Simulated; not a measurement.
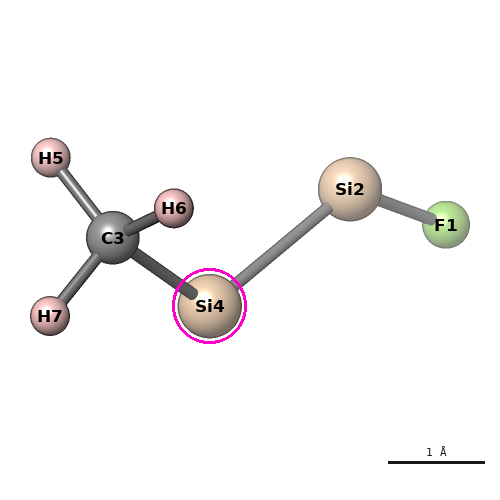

Orthographic view. Depth is shown by fading: the farther an atom, the more it takes the colour of the background. The geometry was computed by an optimisation with PBE-D4/def2-SVP. No frequency run is at hand to confirm it as a minimum.

**Name the neighbours of the circled atom.**

The circled atom is Si4; it is bonded to Si2, C3.

**Which atom is nearest the viewer?**

H6, 1.8 Å in front of the mean position.

**Which two atoms are farthest apart in space?**

F1 and H7, 5.89 Å.

**Of C3 and Si4, which is nearer the viewer?**

C3; the bond to Si4 points away from the viewer, so it looks shorter than its 1.91 Å.

Cost: the run behind this (7 atoms in its input) took 4.1 s on 2 threads of AMD EPYC 9R45. The host was shared with other jobs. The program was a development build.
